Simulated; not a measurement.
# Geometry relaxation of GdPd (part 1 of 3)

- system: GdPd (Cmcm, 4 atoms in the cell)
- method: DFT PBE, scalar-relativistic, plane waves, PAW, spin-polarised

The structure was built on a prototype by a generator; it need not be a known phase. Figures and captions count atoms from 1; the log counts them from 0 in places.

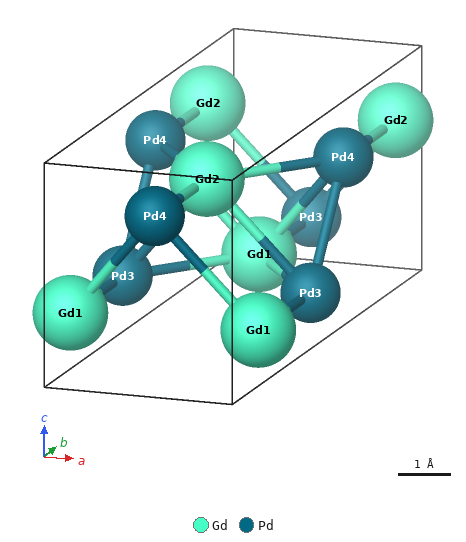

Figure 1. The structure as given in the input (ball-and-stick view of the cell 2 times as large as that of the calculation, set on its symmetry axes, seen slightly off an axis; atoms are numbered from 1 in the order of the input). An atom can appear more than once, as a periodic image. Near neighbours in the periodic cell (some may lie outside the picture): Gd has 7 Pd at 2.98 to 3.10 Å; Pd has 7 Gd at 2.98 to 3.10 Å and 2 Pd at 2.92 Å.

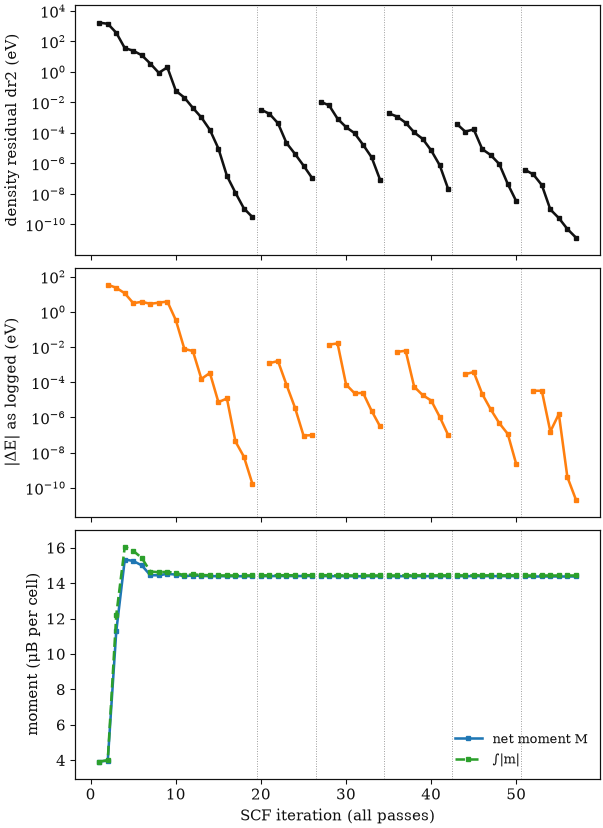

Figure 2. Convergence of the self-consistent field: density residual dr2, size of the energy change and magnetic moment against the SCF iteration. The dotted lines part the SCF passes of the relaxation: geometry steps, rejected trials and re-solves on a re-selected basis. The 6 passes take 7 to 19 iterations each, 57 in all. The net moment goes from 3.9 to 14.4 μB per cell.

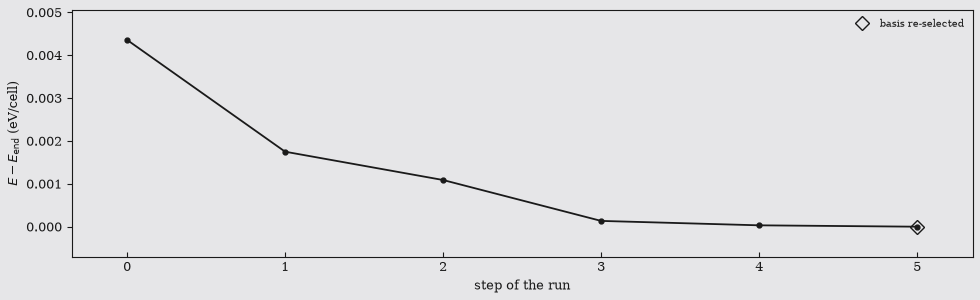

Figure 3. Progress of the relaxation, step by step (the first geometry is step 0 here and step 1 in the log).

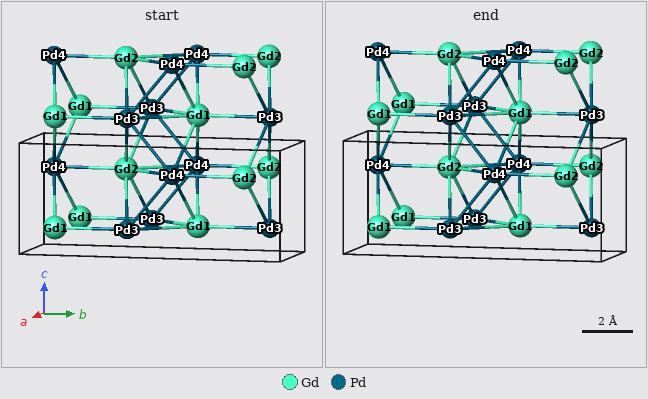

Figure 4. Before (left) and after (right) the relaxation, at one scale (ball-and-stick view of the cell 2 times as large as that of the calculation, set on its symmetry axes, repeated 1 × 1 × 2, seen slightly off an axis). The largest moves relative to the cell, 0.008 Å, are those of Pd3 and Pd4. By element the largest moves are Pd 0.008 Å, Gd 0.003 Å. Cell: a 3.850 → 3.822 Å (−0.7 %), b 10.820 → 10.705 Å (−1.1 %), c 4.474 → 4.559 Å (+1.9 %). Volume +0.1 %. Distances before and after: Gd1–Pd3 3.097 → 3.059 Å, Gd1–Pd4 3.003 → 3.025 Å, Pd3–Pd4 2.917 → 2.928 Å. The space group stays Cmcm (No. 63). Over 4 geometry steps the energy falls by 4.3 meV per cell of the calculation. The largest force component goes from 0.028 to 0.0038 eV/Å. The pressure goes from 0.12 to −0.03 GPa. A last SCF at the same geometry on a re-selected plane-wave basis shifts the energy by next to nothing (0.0 meV per cell of the calculation). (Atoms are counted from 1 in the order of the input.)

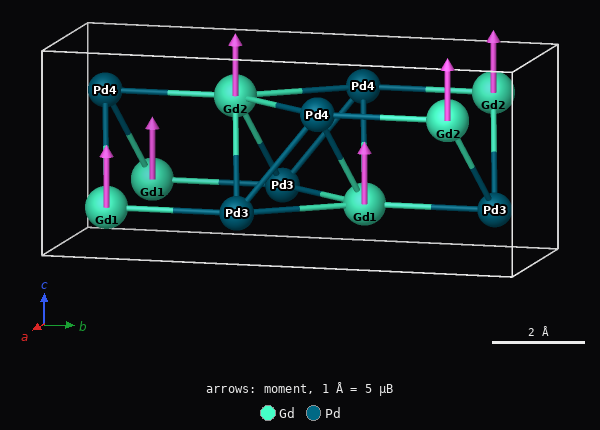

Figure 5. Magnetic moments of the sites as pink arrows (ball-and-stick view of the cell 2 times as large as that of the calculation, set on its symmetry axes, seen slightly off an axis; atoms are numbered from 1 in the order of the input); small moments hardly show. The run is collinear, so the axis drawn is arbitrary. Site moments: Gd1, Gd2 (6.99 μB). They are counted near the atoms and needn't add up to the moment of the cell.

The input that produced these results follows, with the program's output.

### Input file
```yaml
crystal:
  lattice:
    - [1.9251277914, -5.4100364822, 0.0]
    - [1.9251277914, 5.4100364822, 0.0]
    - [0.0, 0.0, 4.4742692822]
  atoms:
    - { symbol: Gd, position: [0.862358157, 0.137641843, 0.25], spin: 7.71 }
    - { symbol: Gd, position: [0.137641843, 0.862358157, 0.75], spin: 7.71 }
    - { symbol: Pd, position: [0.5865370315, 0.4134629685, 0.25] }
    - { symbol: Pd, position: [0.4134629685, 0.5865370315, 0.75] }
basis:
  ecutwfc: 420
kpoints:
  mp_grid: { grid: [8, 8, 8] }
hamiltonian:
  xc: pbe
scf:
  occupations: { method: gaussian, width: 0.05 }
  lower_state_search: "off"
output:
  forces: true
  stress: true
  eigenvalues: true
  populations: true
  hubbard: { sites: [{ species: Gd, l: f }] }
magnetization:
  spin_polarized: true
relax:
  adjacent_minimum: "off"
  f_tol: 0.005
  max_steps: 80
  cell: { stress_tol: 0.05 }
```

Run as:
```bash
dft run input.yaml --threads 8 --pin off --max-ram 14336MiB --backend cpu --events-out ev --progress --plain --runs-dir out
```

### The program's output
```
Gd: projections on atomic orbitals take those of the free atom [Kr 4d10] 4f7 5s2 5p6 5d1 6s2, of charge +0.00 (hamiltonian.pseudopotentials.projection_atoms); the dataset's partial waves leave at most 2.5e-4 of an orbital's norm unspanned inside its sphere
Engine: dft, x86_64-unknown-linux-gnu
Pseudopotentials: kind: paw
Pseudopotential: Gd, paw, valence charge 18, recommended cutoff 420 eV (normal), Gd.paw
Pseudopotential: Pd, paw, valence charge 18, recommended cutoff 420 eV (normal), Pd.paw
Functional definition: PBE
  parameter kappa = 0.804
  parameter beta = 0.06672455060314922
  exchange = pbe_x(kappa = kappa, mu = beta*pi^2/3)
  correlation = pbe_c(beta = beta)
Crystal: 4 atoms, lattice volume = 93.199 Å³
Basis set: ecut = 420 eV, 1847 PW (Γ), exchange–correlation on 80×80×60 points (8 copies of the dense FFT grid, shifted against one another)
Bands: 53, of which v1, the nominal top of the filled ones, is band 36 counted from 1 (35 counted from 0)
Symmetry: 8 space group operations
Space group: Cmcm (ITA 63), of the structure as read, at distance tolerance 4.5e-5 Å
Magnetic group: BNS 63.457 (UNI 555), of the structure as read, at distance tolerance 4.5e-5 Å
k-points: 105 of 512
Non-local potential: Gd, projectors of the file, l = 0: 3, l = 1: 2, l = 2: 2, l = 3: 3
Non-local potential: Pd, projectors of the file, l = 0: 2, l = 1: 2, l = 2: 2, l = 3: 1
PAW form: soft (Blöchl's): semilocal exchange-correlation on the pseudo side does not see the compensation charge
PAW one-centre angular grid: Gd, 590 points (default); XC on 64 Gauss nodes
PAW one-centre angular grid: Pd, 590 points (default); XC on 64 Gauss nodes
Initial density: superposition of atomic densities (chi_scale 0.1, normalization cell, long waves kept (reshape's long-wave potential 0.00 eV rms))
Starting moments: Σ|m| = 15.42 μB on 2 of 4 sites
Initial wavefunctions: pseudopotential atomic-orbital guess
Functional: x = pbe(κ = 0.804, μ = 0.2195149727645171), c = pbe(β = 0.06672455060314922)
SCF iter   1: F=—  HF=-32685.934629 eV  |F-HF|=—  |Δ(HF+E_count)|=         —  Δρ=7.70e-1 (↑3.62e-1 ↓7.70e-1)  dr2=1.69e3  dr2_m=6.02e1  M=3.926 μB ∫|m|=3.930 μB  β_m=0.02  ethr=3.10e-3  ⟨swp⟩=6.1  Hψ=35954  notcnv=0  defer=19
Mixer restart at iter 1: flushing history
preconditioner: auto → Kerker (q_TF=auto, 2.613 Å⁻¹)  [metal: Δε(μ)=0.009 eV  Ē_g=10.843 eV  σ=0.050 eV  W_gap=0.10  n_scr=26 (ndim 8)  ℏωp=27.7 eV  f_vac=0.000  D(μ)=5.04/eV (n_scr^D=44)]
spin=Collinear: Kerker preconditioning applied to the charge; magnetization (m = ρ↑ − ρ↓) channel mixes plain (no charge-response kernel on spin).
SCF iter   2: F=—  HF=-32651.053942 eV  |F-HF|=—  |Δ(HF+E_count)|=    3.49e1  Δρ=6.97e-1 (↑3.40e-1 ↓6.97e-1)  dr2=1.43e3  dr2_m=4.85e1  M=3.977 μB ∫|m|=4.003 μB  β_m=0.03  ethr=3.10e-3  ⟨swp⟩=3.0  Hψ=23152  notcnv=0  defer=1358
Mixer restart at iter 2: flushing history
SCF iter   3: F=—  HF=-32627.769337 eV  |F-HF|=—  |Δ(HF+E_count)|=    2.33e1  Δρ=2.68e-1 (↑2.68e-1 ↓2.19e-1)  dr2=3.67e2  dr2_m=8.12e0  M=11.290 μB ∫|m|=12.207 μB  β_m=0.11  ethr=3.10e-3  ⟨swp⟩=3.3  Hψ=22137  notcnv=0  defer=1372
Mixer restart at iter 3: flushing history
SCF iter   4: F=—  HF=-32616.473166 eV  |F-HF|=—  |Δ(HF+E_count)|=    1.13e1  Δρ=2.53e-1 (↑1.58e-1 ↓2.53e-1)  dr2=3.64e1  dr2_m=3.15e1  M=15.339 μB ∫|m|=16.063 μB  β_m=0.23  ethr=3.10e-3  ⟨swp⟩=4.1  Hψ=26063  notcnv=0  defer=967
Mixer restart at iter 4: flushing history
SCF iter   5: F=—  HF=-32613.366000 eV  |F-HF|=—  |Δ(HF+E_count)|=    3.11e0  Δρ=2.05e-1 (↑1.26e-1 ↓2.05e-1)  dr2=2.44e1  dr2_m=2.04e1  M=15.258 μB ∫|m|=15.830 μB  β_m=0.40  ethr=3.10e-3  ⟨swp⟩=3.0  Hψ=23122  notcnv=0  defer=852
Mixer restart at iter 5: flushing history
SCF iter   6: F=—  HF=-32609.648332 eV  |F-HF|=—  |Δ(HF+E_count)|=    3.72e0  Δρ=1.38e-1 (↑7.94e-2 ↓1.38e-1)  dr2=1.23e1  dr2_m=8.68e0  M=15.006 μB ∫|m|=15.427 μB  β_m=0.73  ethr=3.10e-3  ⟨swp⟩=2.6  Hψ=20727  notcnv=0  defer=856
Mixer restart at iter 6: flushing history
SCF iter   7: F=—  HF=-32606.786687 eV  |F-HF|=—  |Δ(HF+E_count)|=    2.86e0  Δρ=4.71e-2 (↑2.50e-2 ↓4.71e-2)  dr2=3.51e0  dr2_m=6.87e-1  M=14.453 μB ∫|m|=14.663 μB  β_m=0.30  ethr=3.10e-3  ⟨swp⟩=2.5  Hψ=22441  notcnv=0  defer=900
Mixer restart at iter 7: flushing history
spin-set hold released at iteration 7 (site moments contracting): the magnetisation degrees of freedom join the quasi-Newton model from the next iteration; the mixer history was flushed
SCF iter   8: F=—  HF=-32610.105793 eV  |F-HF|=—  |Δ(HF+E_count)|=    3.32e0  Δρ=3.46e-2 (↑1.88e-2 ↓3.46e-2)  dr2=8.65e-1  dr2_m=4.46e-1  M=14.449 μB ∫|m|=14.621 μB  β_m=0.65  ethr=3.10e-3  ⟨swp⟩=2.1  Hψ=19383  notcnv=0  defer=946
SCF iter   9: F=—  HF=-32613.968395 eV  |F-HF|=—  |Δ(HF+E_count)|=    3.86e0  Δρ=2.23e-2 (↑2.05e-2 ↓2.23e-2)  dr2=2.01e0  dr2_m=5.21e-3  M=14.530 μB ∫|m|=14.646 μB  β_m=0.57  ethr=1.20e-3  ⟨swp⟩=2.6  Hψ=22782  notcnv=0  defer=932
SCF iter  10: F=—  HF=-32613.630230 eV  |F-HF|=—  |Δ(HF+E_count)|=   3.38e-1  Δρ=4.85e-3 (↑2.65e-3 ↓4.85e-3)  dr2=5.76e-2  dr2_m=1.25e-3  M=14.490 μB ∫|m|=14.576 μB  β_m=0.74  ethr=1.20e-3  ⟨swp⟩=2.5  Hψ=20230  notcnv=0  defer=929
SCF iter  11: F=—  HF=-32613.622396 eV  |F-HF|=—  |Δ(HF+E_count)|=   7.83e-3  Δρ=3.93e-3 (↑1.41e-3 ↓3.93e-3)  dr2=2.06e-2  dr2_m=2.09e-3  M=14.397 μB ∫|m|=14.454 μB  β_m=0.57  ethr=8.00e-5  ⟨swp⟩=2.3  Hψ=19539  notcnv=0  defer=929
SCF iter  12: F=—  HF=-32613.616443 eV  |F-HF|=—  |Δ(HF+E_count)|=   5.95e-3  Δρ=9.27e-4 (↑9.27e-4 ↓8.64e-4)  dr2=4.37e-3  dr2_m=7.05e-5  M=14.437 μB ∫|m|=14.500 μB  β_m=0.64  ethr=2.85e-5  ⟨swp⟩=2.5  Hψ=20440  notcnv=0  defer=931
SCF iter  13: F=—  HF=-32613.616598 eV  |F-HF|=—  |Δ(HF+E_count)|=   1.55e-4  Δρ=6.96e-4 (↑3.66e-4 ↓6.96e-4)  dr2=1.03e-3  dr2_m=1.08e-4  M=14.413 μB ∫|m|=14.467 μB  β_m=0.82  ethr=6.07e-6  ⟨swp⟩=2.3  Hψ=15552  notcnv=0  defer=931
SCF iter  14: F=—  HF=-32613.616936 eV  |F-HF|=—  |Δ(HF+E_count)|=   3.38e-4  Δρ=1.80e-4 (↑1.08e-4 ↓1.80e-4)  dr2=1.59e-4  dr2_m=5.07e-6  M=14.401 μB ∫|m|=14.449 μB  β_m=0.91  ethr=1.43e-6  ⟨swp⟩=2.0  Hψ=16996  notcnv=0  defer=931
SCF iter  15: F=—  HF=-32613.616928 eV  |F-HF|=—  |Δ(HF+E_count)|=   7.42e-6  Δρ=4.03e-5 (↑2.61e-5 ↓4.03e-5)  dr2=9.49e-6  dr2_m=1.91e-7  M=14.397 μB ∫|m|=14.442 μB  β_m=0.95  ethr=2.21e-7  ⟨swp⟩=2.1  Hψ=15367  notcnv=0  defer=931
SCF iter  16: F=—  HF=-32613.616916 eV  |F-HF|=—  |Δ(HF+E_count)|=   1.20e-5  Δρ=6.98e-6 (↑5.86e-6 ↓6.98e-6)  dr2=1.53e-7  dr2_m=4.85e-9  M=14.396 μB ∫|m|=14.440 μB  β_m=0.98  ethr=1.32e-8  ⟨swp⟩=2.0  Hψ=15321  notcnv=0  defer=931
iter 17 did not close the SCF: its close was put off until two iterations running show no level that it waits for move by more than its bar (scf_convergence_deferred on its scf_iter line)
SCF iter  17: F=-32613.616916 eV  HF=-32613.616916 eV  |F-HF|=2.52e-9  |Δ(HF+E_count)|=   4.34e-8  Δρ=2.69e-6 (↑1.61e-6 ↓2.69e-6)  dr2=1.20e-8  dr2_m=1.18e-9  M=14.396 μB ∫|m|=14.440 μB  β_m=0.99  ethr=1.39e-10  ⟨swp⟩=12.8  Hψ=53761  notcnv=0
iter 18 did not close the SCF: its close was put off until two iterations running show no level that it waits for move by more than its bar (scf_convergence_deferred on its scf_iter line)
SCF iter  18: F=-32613.616916 eV  HF=-32613.616916 eV  |F-HF|=4.66e-10  |Δ(HF+E_count)|=   5.86e-9  Δρ=6.48e-7 (↑6.48e-7 ↓6.28e-7)  dr2=1.11e-9  dr2_m=1.05e-10  M=14.396 μB ∫|m|=14.440 μB  β_m=0.99  ethr=1.67e-11  ⟨swp⟩=2.0  Hψ=29229  notcnv=0
SCF iter  19: F=-32613.616916 eV  HF=-32613.616916 eV  |F-HF|=1.89e-10  |Δ(HF+E_count)|=  1.67e-10  Δρ=3.77e-7 (↑1.98e-7 ↓3.77e-7)  dr2=3.02e-10  dr2_m=1.45e-11  M=14.396 μB ∫|m|=14.440 μB  ethr=1.54e-12  ⟨swp⟩=1.1  Hψ=27385  notcnv=0
SCF 1 converged in 19 iterations: F = -32613.616916 eV  dr2 = 3.02e-10
  greatest PAW one-centre occupation: 0.999 electrons in one spin orbital (limit 2), on the Gd atom at site 1 (counted from 0), in its partial waves of l = 0
relax step   1: F+E_penalty+E_count = -32613.61691617 eV  Δ(F+E_penalty+E_count) = +0.000e0 eV  max|allowed force component| = 2.771e-2 eV/Å  Δτ_max = 0.0000 Å  P = +0.116 GPa  Ω = 93.199 Å³  (19 SCF iters, dr2 threshold 1.00e-7 eV, accepted)
```

Timing: the PBE cell relaxation behind this (4 atoms in its input) took 26 s of wall time on 8 threads of Intel Xeon 6975P-C (Granite Rapids), with a peak memory of 1.1 GiB. The host was shared, and the program was a development build.
